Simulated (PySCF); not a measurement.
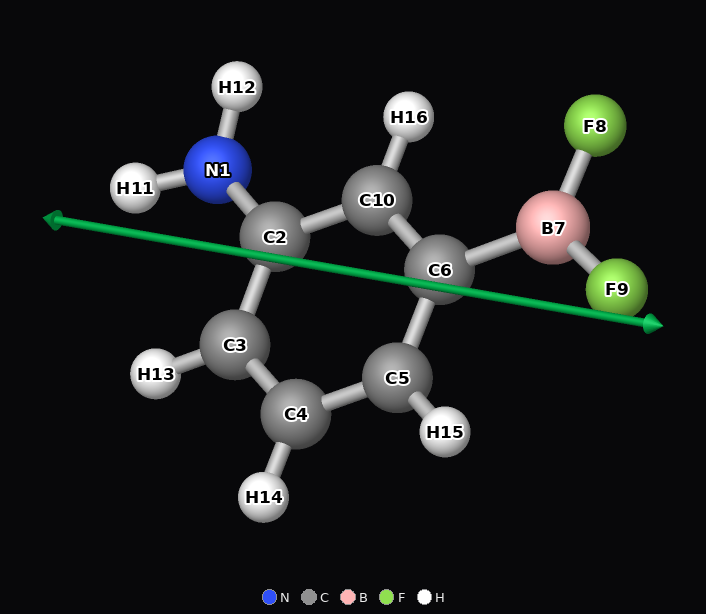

The double arrow shows the direction of the transition dipole to excited singlet state 4 (its length means nothing). The geometry was computed by an optimisation with GFN2-xTB. No frequency run is at hand to confirm it as a minimum. Properties computed with TDDFT PBE0/def2-SVPD, vertical, gas phase, core orbitals frozen in the response (PySCF 2.14.0).

### How is the transition polarised?

Close to the long direction N1···F9.

### Where does the transition lie, and how strong is it?

6.05 eV (205 nm), oscillator strength 0.55, mainly HOMO−1 → LUMO (weight 0.57); transition dipole 4.88 D.

The geometry is semi-empirical. Around B such bond lengths and angles can be off by a tenth of an ångström or more and by several degrees, and values that hang on the shape move with them.

Time and hardware: the TDDFT PBE0/def2-SVPD run behind this (16 atoms in its input) took 46 s of wall time on one thread of Arm Neoverse V2, with a peak memory of 1 GiB. The host was shared with other jobs.
